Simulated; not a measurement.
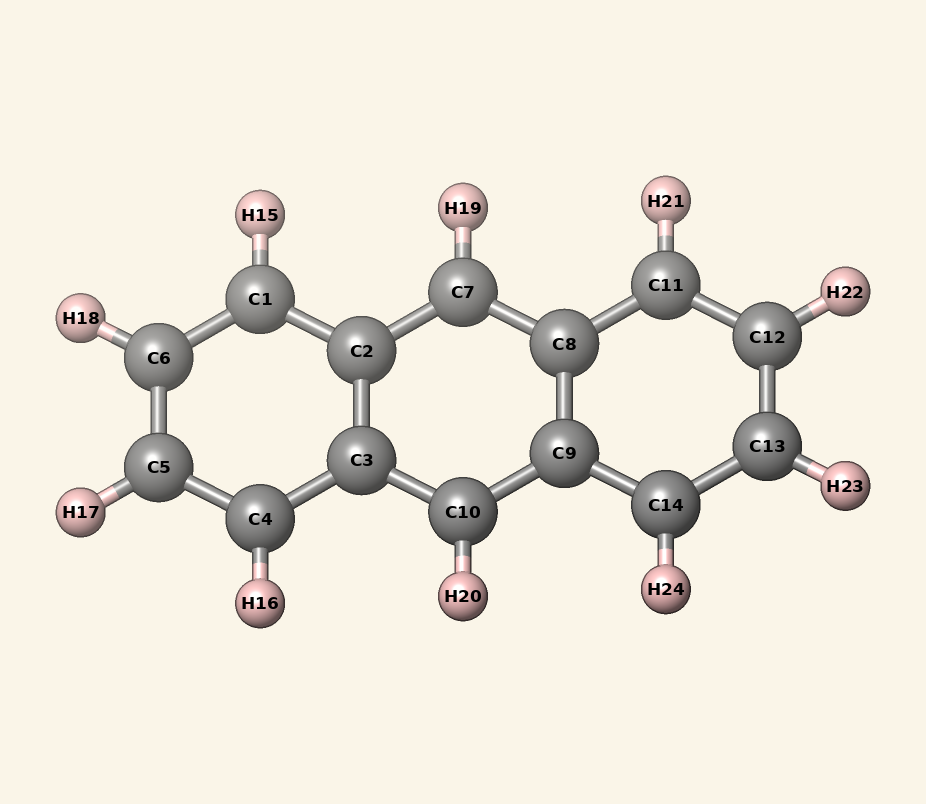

Simulated data, not a measurement (program: the program).

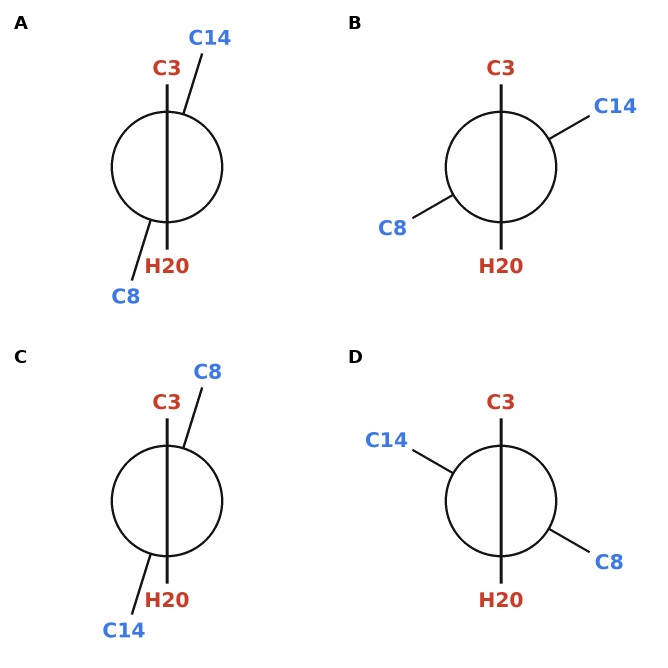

Depth is shown by fading: the farther an atom, the more it takes the colour of the background. Bonds that would overlap in a projection are set slightly apart. Charge +1, doublet. Geometry: a fixed input geometry, not necessarily a minimum.

Which Newman projection shows the view along C10–C9, with C10 in front?

Answer. C. The torsion angle C3–C10–C9–C8 is 0°, synperiplanar (eclipsed).
